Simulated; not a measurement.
## Single-point calculation of PH₄I

PH₄I (I4₁/amd, 12 atoms in the cell), computed with DFT PBE, scalar-relativistic, plane waves, PAW, no spin polarisation.

The structure was made by swapping elements on the sites of another compound; it need not be a known phase. It belongs to a series of runs on one base structure; here: zircon type (I4_1/amd, No. 141).

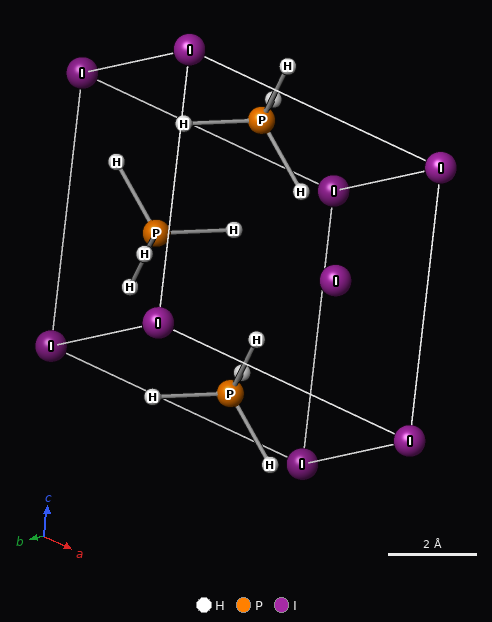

**Figure 1.** The input geometry (ball-and-stick view of the cell of the calculation, seen at an oblique angle). An atom can appear more than once, as a periodic image.

Input file:
```yaml
crystal:
  lattice:
    - [-3.8133343883, 3.8133343883, 3.4532419062]
    - [3.8133343883, -3.8133343883, 3.4532419062]
    - [3.8133343883, 3.8133343883, -3.4532419062]
  atoms:
    - { symbol: H, position: [0.1368, 0.3211, 0.8157] }
    - { symbol: H, position: [0.0711, 0.7554, 0.6843] }
    - { symbol: H, position: [0.5054, 0.3211, 0.1843] }
    - { symbol: H, position: [0.0711, 0.3868, 0.3157] }
    - { symbol: H, position: [0.6132, 0.9289, 0.6843] }
    - { symbol: H, position: [0.6789, 0.8632, 0.1843] }
    - { symbol: H, position: [0.2446, 0.9289, 0.3157] }
    - { symbol: H, position: [0.6789, 0.4946, 0.8157] }
    - { symbol: P, position: [0.25, 0.75, 0.5] }
    - { symbol: P, position: [0.5, 0.5, 0.0] }
    - { symbol: I, position: [0.75, 0.25, 0.5] }
    - { symbol: I, position: [0.0, 0.0, 0.0] }
basis:
  ecutwfc: 420
kpoints:
  mp_grid: { grid: [4, 4, 4] }
hamiltonian:
  xc: pbe
scf:
  occupations: { method: gaussian, width: 0.1 }
  lower_state_search: "off"
output:
  forces: true
  stress: true
  eigenvalues: true
```

Launch command:
```bash
dft run input.yaml --threads 1 --pin off --max-ram 2560MiB --backend cpu --events-out ev --progress --plain --runs-dir out
```

Output:
```
Engine: dft, aarch64-unknown-linux-gnu
Pseudopotentials: kind: paw
Pseudopotential: H, paw, valence charge 1, recommended cutoff 420 eV (normal), H.paw
Pseudopotential: P, paw, valence charge 5, recommended cutoff 420 eV (normal), P.paw
Pseudopotential: I, paw, valence charge 17, recommended cutoff 420 eV (normal), I.paw
Functional definition: PBE
  parameter kappa = 0.804
  parameter beta = 0.06672455060314922
  exchange = pbe_x(kappa = kappa, mu = beta*pi^2/3)
  correlation = pbe_c(beta = beta)
Crystal: 12 atoms, lattice volume = 200.862 Å³
Basis set: ecut = 420 eV, 3935 PW (Γ), exchange–correlation on 90×90×90 points (8 copies of the dense FFT grid, shifted against one another)
Bands: 38, of which v1, the nominal top of the filled ones, is band 26 counted from 1 (25 counted from 0)
Symmetry: 16 space group operations
Space group: I41/amd (ITA 141), of the structure as read, at distance tolerance 5.9e-5 Å
k-points: 13 of 64
Non-local potential: H, projectors of the file, l = 0: 2, l = 1: 1
Non-local potential: P, projectors of the file, l = 0: 2, l = 1: 2, l = 2: 2
Non-local potential: I, projectors of the file, l = 0: 2, l = 1: 2, l = 2: 2, l = 3: 2
PAW form: soft (Blöchl's): semilocal exchange-correlation on the pseudo side does not see the compensation charge
PAW one-centre angular grid: H, 110 points (default); XC on 64 Gauss nodes
PAW one-centre angular grid: P, 110 points (default); XC on 64 Gauss nodes
PAW one-centre angular grid: I, 590 points (default); XC on 64 Gauss nodes
Initial density: superposition of atomic densities (neutral atoms: chi_scale 0, normalization atom), corrected by the library's trained network
Initial wavefunctions: pseudopotential atomic-orbital guess
Functional: x = pbe(κ = 0.804, μ = 0.2195149727645171), c = pbe(β = 0.06672455060314922)
SCF iter   1: F=—  HF=-16656.980243 eV  |F-HF|=—  |Δ(HF+E_count)|=         —  Δρ=4.66e-3  dr2=1.07e-1  ethr=1.77e-3  ⟨swp⟩=11.2  Hψ=2801  notcnv=0  defer=1
preconditioner: auto → Resta (q_TF=auto, 2.178 Å⁻¹)  ε∞=3.6  [insulator: Δε(μ)=0.417 eV  Ē_g=9.240 eV  σ=0.100 eV  W_gap=1.00  n_scr=42 (ndim 8)  ℏωp=14.8 eV  f_vac=0.078  D(μ)=0.00/eV (n_scr^D=0)  ε∞_Penn≈3.6]
SCF iter   2: F=—  HF=-16656.961527 eV  |F-HF|=—  |Δ(HF+E_count)|=   1.87e-2  Δρ=2.10e-3  dr2=8.86e-3  ethr=2.06e-4  ⟨swp⟩=2.1  Hψ=709  notcnv=0  defer=26
SCF iter   3: F=—  HF=-16656.962232 eV  |F-HF|=—  |Δ(HF+E_count)|=   7.05e-4  Δρ=8.29e-4  dr2=1.55e-3  ethr=1.70e-5  ⟨swp⟩=2.4  Hψ=632  notcnv=0  defer=1
automatic band count: iteration 3 solves 35 bands in place of 38: the levels show a gap, and the empty bands left out lie too high to hold charge; the band table lists the bands solved (type scf.n_extra_bands for more)
SCF iter   4: F=—  HF=-16656.962825 eV  |F-HF|=—  |Δ(HF+E_count)|=   5.94e-4  Δρ=1.84e-4  dr2=9.21e-5  ethr=2.97e-6  ⟨swp⟩=2.3  Hψ=628  notcnv=0  defer=1
SCF iter   5: F=—  HF=-16656.962911 eV  |F-HF|=—  |Δ(HF+E_count)|=   8.52e-5  Δρ=5.18e-5  dr2=8.18e-6  ethr=1.77e-7  ⟨swp⟩=2.0  Hψ=635  notcnv=0  defer=1
SCF iter   6: F=—  HF=-16656.962918 eV  |F-HF|=—  |Δ(HF+E_count)|=   7.80e-6  Δρ=1.54e-5  dr2=6.81e-7  ethr=1.57e-8  ⟨swp⟩=2.2  Hψ=778  notcnv=0  defer=1
SCF iter   7: F=-16656.962919 eV  HF=-16656.962919 eV  |F-HF|=4.95e-8  |Δ(HF+E_count)|=   9.97e-7  Δρ=2.89e-6  dr2=2.18e-8  ethr=1.92e-10  ⟨swp⟩=10.9  Hψ=2218  notcnv=0
SCF 1 converged in 7 iterations: F = -16656.962919 eV  dr2 = 2.18e-8
  greatest PAW one-centre occupation: 0.999 electrons in one spin orbital (limit 2), on the I atom at site 11 (counted from 0), in its partial waves of l = 2
SCF converged after 7 iterations
Free energy (F): -16656.962919 eV
Harris-Foulkes:  -16656.962919 eV  (|F-HF|=4.95e-8)
Internal energy: -16656.962796 eV  (E = F + TS)
E sigma→0 (E₀):  -16656.962858 eV
Entropy (-TS):   -0.000123 eV (-0.010 meV/atom)
Fermi energy:    3.370668 eV
--- Per-component energies (eV) ---
  E_band       = -913.568524
  E_kinetic    = 594.738300
  E_local      = -5129.076488  (includes V_loc(G=0)·N_el)
  E_nonlocal   = -107.631669
  E_hartree    = 2515.186063
  E_xc         = -437.411297
  E_vxc        = -453.858731  (∫ρ·V_xc dr)
  E_paw        = -10771.656906  (= ΣΔE_a)
  E_vpaw       = -848.099084  (= ΣTr[D̂ρ^β])
  E_aug_tail   = -0.006783  (compensation charges beyond the density's cutoff)
  E_ewald      = -3321.104016
  E_smearing   = -0.000123  (= −TS)
  E_closure    = 0.000000  (closes the sum)
  Σ components = -16656.962919   (vs F -16656.962919, Δ=0.00e0)
--- Forces (eV/Å), atoms counted from 1 ---
  atom   1  H      0.00000000     1.58015938     1.83409197
  atom   2  H     -1.58015938     0.00000000     1.83409197
  atom   3  H      0.00000000    -1.58015938     1.83409197
  atom   4  H      1.58015938     0.00000000     1.83409197
  atom   5  H      0.00000000    -1.58015938    -1.83409197
  atom   6  H     -1.58015938     0.00000000    -1.83409197
  atom   7  H      0.00000000     1.58015938    -1.83409197
  atom   8  H      1.58015938     0.00000000    -1.83409197
  atom   9  P      0.00000000     0.00000000     0.00000000
  atom  10  P     -0.00000000     0.00000000     0.00000000
  atom  11  I     -0.00000000    -0.00000000     0.00000000
  atom  12  I      0.00000000     0.00000000     0.00000000
  max |Σ_I F_I| component: 1.33e-15 eV/Å
--- Stress (GPa, compression-positive) ---
       -8.331262       0.000000      -0.000000
        0.000000      -8.331262       0.000000
        0.000000      -0.000000      -5.574435
  P = ⅓ Tr σ = -7.4123 GPa (-74.123 kbar)
--- Band table (eV; the first three rows and the last of 13) ---
  k-point 0: bands = ["-41.9456", "-41.9454", "-41.9437", "-41.9430", "-41.8942", "-41.8942", "-41.8940", "-41.8940", "-41.8783", "-41.8782", "-10.0858", "-9.2719", "-7.1906", "-7.1774", "-2.8695", "-2.4976", "-2.4976", "-2.3511", "-1.2635", "-1.2635", "1.3094", "1.3094", "1.4042", "1.4042", "1.7410", "3.2076", "3.5338", "3.9786", "5.2310", "5.8129", "5.8129", "6.0264", "6.0264", "6.1746", "6.8426"]
  k-point 1: bands = ["-41.9456", "-41.9455", "-41.9436", "-41.9431", "-41.8941", "-41.8941", "-41.8940", "-41.8940", "-41.8783", "-41.8782", "-9.9703", "-9.3918", "-7.2370", "-7.2210", "-2.9956", "-2.6683", "-2.1600", "-2.1229", "-0.9851", "-0.9764", "0.4320", "0.8265", "1.0713", "1.4086", "2.2607", "3.0475", "3.9261", "4.6853", "4.8841", "5.3565", "5.4879", "5.8375", "6.1520", "7.0155", "7.7713"]
  k-point 2: bands = ["-41.9455", "-41.9455", "-41.9434", "-41.9434", "-41.8941", "-41.8941", "-41.8941", "-41.8941", "-41.8782", "-41.8782", "-9.6838", "-9.6838", "-7.2718", "-7.2718", "-2.9719", "-2.9719", "-1.4108", "-1.4108", "-1.2925", "-1.2925", "0.3015", "0.3015", "1.1460", "1.1460", "2.6938", "2.6938", "4.4640", "4.4640", "4.6340", "4.6340", "5.8089", "5.8089", "7.5179", "7.5179", "8.5127"]
  k-point 12: bands = ["-41.9455", "-41.9455", "-41.9434", "-41.9434", "-41.8942", "-41.8942", "-41.8939", "-41.8939", "-41.8782", "-41.8782", "-9.6622", "-9.6622", "-7.2785", "-7.2785", "-2.8570", "-2.8570", "-2.4890", "-2.4890", "-1.0116", "-1.0116", "1.5597", "1.5597", "1.7024", "1.7024", "2.3770", "2.3770", "3.7603", "3.7603", "5.6574", "5.6574", "5.7327", "5.7327", "6.1971", "6.1971", "9.1934"]
```

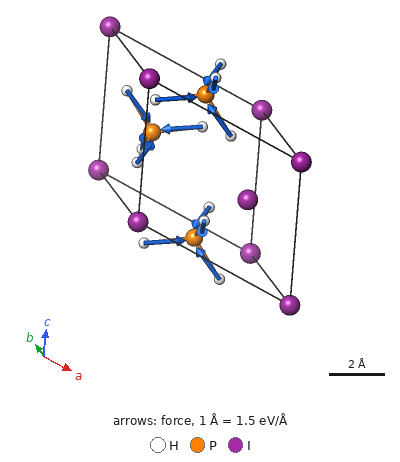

**Figure 2.** Forces on the atoms as blue arrows (ball-and-stick view of the cell of the calculation, seen slightly off an axis). The largest act on all 8 H atoms (2.42 eV/Å). Atoms are counted from 1 in the order of the input and aren't labelled in the picture. The geometry is not a stationary point of this energy.

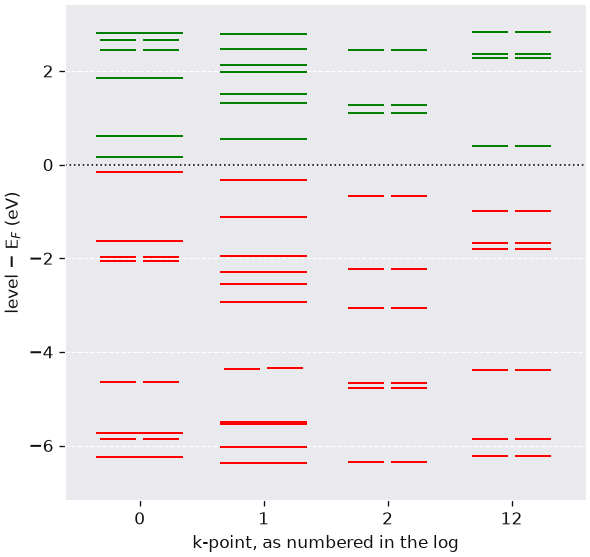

**Figure 3.** Kohn–Sham levels near the Fermi level (dotted) at the few k-points that the log prints; levels within 0.02 eV of each other stand side by side. Among these points the highest filled and lowest empty levels are 0.33 eV apart, which is the gap on the mesh.

Results in brief:

```tsv
quantity	value
outcome	converged
space group (tolerance 0.01 Å)	I4₁/amd (141)
electrons treated	52
free energy	−16656.9629 eV
Fermi energy	3.371 eV
gap on the k-point mesh	0.33 eV
pressure	−7.41 GPa
largest force (length of the vector)	2.421 eV/Å
hardware	1 thread of Arm Neoverse V2, 24 GiB of memory available, shared host
wall time	5.2 s
peak memory	0.43 GiB
```

The cell is under a tension of 7.4 GPa at this level, so it is not at its equilibrium volume.
